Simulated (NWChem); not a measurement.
## BH$_{2}$Br: single-point calculation

System: BH$_{2}$Br.
Method: TPSS/pcseg-1, RKS (NWChem 7.3.0).

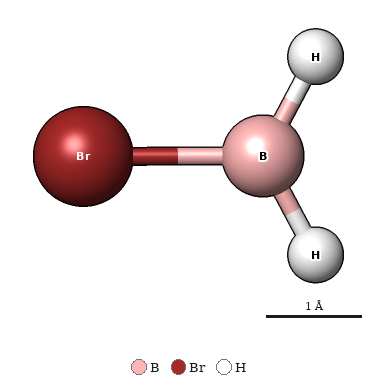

Fig. 1: The input geometry (ball-and-stick view, seen on its broad side).

**Input**
```
START bbrh2
memory 2200 mb

GEOMETRY noautosym nocenter noautoz
   B     -2.637410    -5.436500     0.031360
   Br    -1.026390    -5.189640     0.990500
   H     -2.671410    -6.301780    -0.782510
   H     -3.548640    -4.716410     0.282820
END

BASIS spherical bse
   * library pcseg-1
END

DFT
   xc xtpss03 ctpss03
   grid fine
   convergence energy 1e-08
   maxiter 100
   mulliken
   noprint "final vectors analysis"
END

TASK dft energy
```

Machine: 1 thread of Intel Xeon (Granite Rapids), 16 GiB of memory available, shared host.

Launch command:
```bash
nwchem bbrh2.nw > bbrh2.out
```

**Output**
```
Northwest Computational Chemistry Package (NWChem) 7.3.0
             --------------------------------------------------------

           Job information
           ---------------

    nwchem branch   = 7.3.0
    use scalapack   = T
    input           = bbrh2.nw
    prefix          = bbrh2.
    data base       = ./bbrh2.db
    status          = startup
    nproc           =        1

           Memory information
           ------------------

    heap     =     72089596 doubles =      550.0 Mbytes
    stack    =     72089601 doubles =      550.0 Mbytes
    global   =    144179200 doubles =     1100.0 Mbytes (distinct from heap & stack)
    total    =    288358397 doubles =     2200.0 Mbytes
    verify   = yes
    hardfail = no

           Directory information
           ---------------------

  0 permanent = .
  0 scratch   = .

                                NWChem Input Module
                                -------------------

 Scaling coordinates for geometry "geometry" by  1.889725989
 (inverse scale =  0.529177249)

                             Geometry "geometry" -> ""
                             -------------------------

 Output coordinates in angstroms (scale by  1.889725989 to convert to a.u.)

  No.       Tag          Charge          X              Y              Z
 ---- ---------------- ---------- -------------- -------------- --------------
    1 B                    5.0000    -2.63741000    -5.43650000     0.03136000
    2 Br                  35.0000    -1.02639000    -5.18964000     0.99050000
    3 H                    1.0000    -2.67141000    -6.30178000    -0.78251000
    4 H                    1.0000    -3.54864000    -4.71641000     0.28282000

      Atomic Mass
      -----------

      B                 11.009310
      Br                79.916500
      H                  1.007825

 Effective nuclear repulsion energy (a.u.)      67.5890890796

            Nuclear Dipole moment (a.u.)
            ----------------------------
        X                 Y               Z
 ---------------- ---------------- ----------------
  -104.5599562426  -415.4337519528    64.8641075649

            XYZ format geometry
            -------------------
     4
 geometry
 B                    -2.63741000    -5.43650000     0.03136000
 Br                   -1.02639000    -5.18964000     0.99050000
 H                    -2.67141000    -6.30178000    -0.78251000
 H                    -3.54864000    -4.71641000     0.28282000

 ==============================================================================
                                internuclear distances
 ------------------------------------------------------------------------------
       center one      |      center two      | atomic units |  angstroms
 ------------------------------------------------------------------------------
    2 Br               |   1 B                |     3.57367  |     1.89110
    3 H                |   1 B                |     2.24571  |     1.18838
    4 H                |   1 B                |     2.24560  |     1.18832
 ------------------------------------------------------------------------------
                         number of included internuclear distances:          3
 ==============================================================================

 ==============================================================================
                                 internuclear angles
 ------------------------------------------------------------------------------
        center 1       |       center 2       |       center 3       |  degrees
 ------------------------------------------------------------------------------
    2 Br               |   1 B                |   3 H                |   117.82
    2 Br               |   1 B                |   4 H                |   117.83
    3 H                |   1 B                |   4 H                |   124.35
 ------------------------------------------------------------------------------
                            number of included internuclear angles:          3
 ==============================================================================

 Summary of "ao basis" -> "" (spherical)
 ------------------------------------------------------------------------------
       Tag                 Description            Shells   Functions and Types
 ---------------- ------------------------------  ------  ---------------------
 *                          pcseg-1                   on all atoms

                                 NWChem DFT Module
                                 -----------------

                      Basis "ao basis" -> "ao basis" (spherical)
                      -----
  [basis functions not shown]

 Summary of "ao basis" -> "ao basis" (spherical)
 ------------------------------------------------------------------------------
       Tag                 Description            Shells   Functions and Types
 ---------------- ------------------------------  ------  ---------------------
 B                          pcseg-1                  6       14   3s2p1d
 Br                         pcseg-1                 11       27   5s4p2d
 H                          pcseg-1                  3        5   2s1p

 Summary of "ao basis" -> "ao basis" (spherical)
 ------------------------------------------------------------------------------
       Tag                 Description            Shells   Functions and Types
 ---------------- ------------------------------  ------  ---------------------
 B                          pcseg-1                  6       14   3s2p1d
 Br                         pcseg-1                 11       27   5s4p2d
 H                          pcseg-1                  3        5   2s1p

  Caching 1-el integrals
  itol2e modified to match energy
  convergence criterion.
  tol_rho modified to match energy
  convergence criterion.

            General Information
            -------------------
          SCF calculation type: DFT
          Wavefunction type:  closed shell.
          No. of atoms     :     4
          No. of electrons :    42
           Alpha electrons :    21
            Beta electrons :    21
          Charge           :     0
          Spin multiplicity:     1
          Use of symmetry is: off; symmetry adaption is: off
          Maximum number of iterations: 100
          AO basis - number of functions:    51
                     number of shells:    23
          Convergence on energy requested:  1.00D-08
          Convergence on density requested:  1.00D-05
          Convergence on gradient requested:  5.00D-04

              XC Information
              --------------
                  TPSS metaGGA Exchange Functional  1.000
             TPSS03 metaGGA Correlation Functional  1.000

             Grid Information
             ----------------
          Grid used for XC integration:  fine
          Radial quadrature: Mura-Knowles
          Angular quadrature: Lebedev.
          Tag              B.-S. Rad. Rad. Pts. Rad. Cut. Ang. Pts.
          ---              ---------- --------- --------- ---------
          B                   0.85       70           8.0       590
          Br                  1.15      140           9.0       974
          H                   0.35       60           8.0       590
          Grid pruning is: on
          Number of quadrature shells:   330
          Spatial weights used:  Erf1

          Convergence Information
          -----------------------
          Convergence aids based upon iterative change in
          total energy or number of iterations.
          Levelshifting, if invoked, occurs when the
          HOMO/LUMO gap drops below (HL_TOL):  1.00D-02
          DIIS, if invoked, will attempt to extrapolate
          using up to (NFOCK): 10 stored Fock matrices.

                    Damping( 0%)  Levelshifting(0.5)       DIIS
                  --------------- ------------------- ---------------
          dE  on:    start            ASAP                start
          dE off:    2 iters        100 iters           100 iters

      Screening Tolerance Information
      -------------------------------
          Density screening/tol_rho:  1.00D-11
          AO Gaussian exp screening on grid/accAOfunc:  18
          CD Gaussian exp screening on grid/accCDfunc:  20
          XC Gaussian exp screening on grid/accXCfunc:  20
          Schwarz screening/accCoul:  1.00D-09

      Superposition of Atomic Density Guess
      -------------------------------------

 Sum of atomic energies:       -2597.58879278

      Non-variational initial energy
      ------------------------------

 Total energy =   -2598.112068
 1-e energy   =   -3748.957714
 2-e energy   =    1083.256557
 HOMO         =      -0.344587
 LUMO         =      -0.027525

   Time after variat. SCF:      0.4

     ---------------------------------------------
      Total Density - Mulliken Population Analysis
     ---------------------------------------------

    Atom       Charge   Shell Charges
 -----------   ------   -------------------------------------------------------
    1 B    5     4.55   2.00  0.73  0.40  1.11  0.29  0.03
    2 Br  35    35.36   2.00  2.00  2.00  1.19  0.76  6.00  5.99  2.31  3.08 10.01  0.02
    3 H    1     1.04   0.76  0.27  0.01
    4 H    1     1.04   0.76  0.27  0.01
   Time prior to 1st pass:      0.4

 Grid_pts file          = ./bbrh2.gridpts.0
 Record size in doubles =  12289        No. of grid_pts per rec  =   3070
 Max. records in memory =    117        Max. recs in file   = *********

           Memory utilization after 1st SCF pass:
           Heap Space remaining (MW):       37.09            37090900
          Stack Space remaining (MW):       72.09            72089180

   convergence    iter        energy       DeltaE   RMS-Dens  Diis-err    time
 ---------------- ----- ----------------- --------- --------- ---------  ------
 d= 0,ls=0.0,diis     1  -2599.7992168394 -2.67D+03  1.65D-02  2.59D-01     1.1
 d= 0,ls=0.0,diis     2  -2599.7660841793  3.31D-02  1.40D-02  3.78D-01     1.7
 d= 0,ls=0.0,diis     3  -2599.8257980604 -5.97D-02  4.84D-03  3.84D-02     2.5
 d= 0,ls=0.0,diis     4  -2599.8329902600 -7.19D-03  8.25D-04  7.41D-04     3.2
 d= 0,ls=0.0,diis     5  -2599.8330937112 -1.03D-04  1.16D-04  2.88D-05     3.8
  Resetting Diis
 d= 0,ls=0.0,diis     6  -2599.8330981076 -4.40D-06  2.35D-05  1.55D-06     4.5
 d= 0,ls=0.0,diis     7  -2599.8330983681 -2.61D-07  4.75D-06  5.84D-09     5.2
 d= 0,ls=0.0,diis     8  -2599.8330983669  1.28D-09  2.64D-06  1.35D-08     5.9

         Total DFT energy =    -2599.833098366852
      One electron energy =    -3750.100316676777
           Coulomb energy =     1178.689558839589
    Exchange-Corr. energy =      -96.011429609272
 Nuclear repulsion energy =       67.589089079608

 Numeric. integr. density =       42.000000187338

     Total iterative time =      5.5s

     ---------------------------------------------
      Total Density - Mulliken Population Analysis
     ---------------------------------------------

    Atom       Charge   Shell Charges
 -----------   ------   -------------------------------------------------------
    1 B    5     4.81   2.00  0.71  0.34  1.45  0.28  0.03
    2 Br  35    35.20   2.00  2.00  2.00  1.27  0.71  6.00  5.98  2.31  2.89  9.99  0.06
    3 H    1     0.99   0.79  0.20  0.01
    4 H    1     0.99   0.79  0.20  0.01

     -------------------------------------------
      Total Density - Lowdin Population Analysis
     -------------------------------------------

    Atom       Charge   Shell Charges
 -----------   ------   -------------------------------------------------------
    1 B    5     5.04   1.99  0.55  0.37  1.35  0.71  0.07
    2 Br  35    34.89   2.00  2.00  1.94  1.05  0.76  5.99  5.80  2.43  2.87  9.87  0.18
    3 H    1     1.03   0.69  0.32  0.02
    4 H    1     1.03   0.69  0.32  0.02

 center of mass
 --------------
 x =  -2.38561009 y =  -9.87534846 z =   1.60624074

 moments of inertia (a.u.)
 ------------------
          49.949899622613         -15.090618378377         -66.663063852789
         -15.090618378377         158.914770922525         -13.513258983686
         -66.663063852789         -13.513258983686         123.403026931268

     Multipole analysis of the density
     ---------------------------------

     L   x y z        total         alpha         beta         nuclear
     -   - - -        -----         -----         ----         -------
     0   0 0 0     -0.000000    -21.000000    -21.000000     42.000000

     1   1 0 0     -0.161711     52.199123     52.199123   -104.559956
     1   0 1 0     -0.024703    207.704524    207.704524   -415.433752
     1   0 0 1     -0.096333    -32.480220    -32.480220     64.864108

     2   2 0 0    -17.686812   -172.006424   -172.006424    326.326035
     2   1 1 0      2.084247   -519.786335   -519.786335   1041.656918
     2   1 0 1      0.361853     62.512323     62.512323   -124.662793
     2   0 2 0    -18.672936  -2066.925395  -2066.925395   4115.177854
     2   0 1 1      0.449027    316.561848    316.561848   -632.674669
     2   0 0 2    -19.007295    -72.060454    -72.060454    125.113613

 Task  times  cpu:        5.8s     wall:        5.8s
 Total times  cpu:        5.9s     wall:        5.9s
```

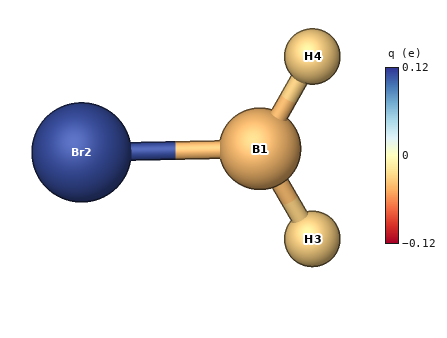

Fig. 2: Löwdin charges, as the colour of each atom (ball-and-stick view, seen at a tilt; atoms are numbered from 1 in the order of the input). By element: B −0.04, Br +0.11 and H −0.03 e.

**Results in brief**

| quantity | value |
| --- | --- |
| outcome | converged |
| total energy | −2599.833098 hartree |
| basis functions | 51 |
| dipole moment | 0.48 D |
| wall time | 6.6 s |
| peak memory | 0.11 GiB |
